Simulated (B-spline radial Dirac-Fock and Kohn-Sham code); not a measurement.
Atomic Ts. Computed with a B-spline radial atomic code: Dirac partial waves in the static Dirac–Fock field with Furness–McCarthy exchange, no polarisation or absorption.

Predict the main features of the following plot. A map of the differential cross section for elastic electron scattering over angle and energy (one row an energy, not to scale).

The deepest dip lies at 817 eV and 120° (0.0068 bohr²/sr). Marked minima (at least 40 % below the values at larger angles) show at 59 eV (80° and 160°); 77 eV (40°, 80°, 120° and 150°); 300 eV (30°, 60°, 90°, 120° and 150°); 540 eV (50°, 90°, 120° and 150°); 820 eV (50°, 80°, 120° and 150°), and at further energies up to 46 keV; above that any minima are shallower. At 90° the cross section goes from 2.1 bohr²/sr at 59 eV to 3.7 × 10⁻⁴ at 110 keV. The model is rough under about 200 eV.

The result:

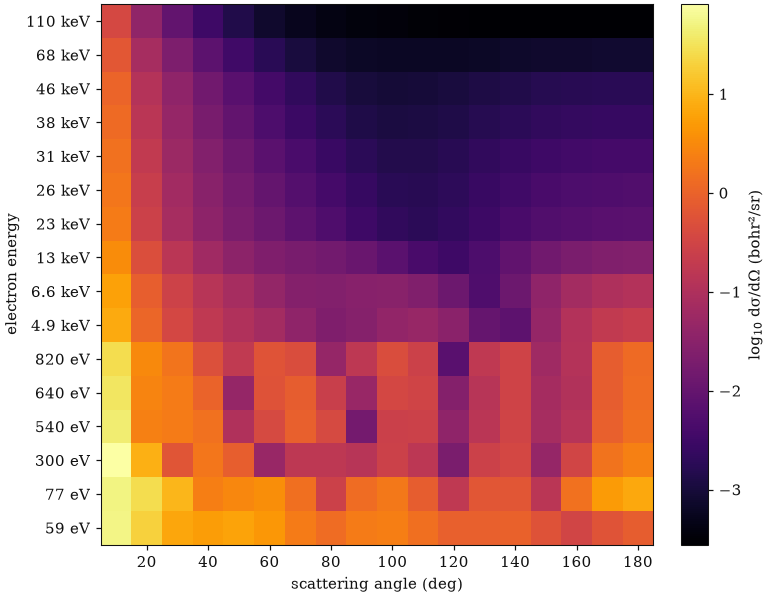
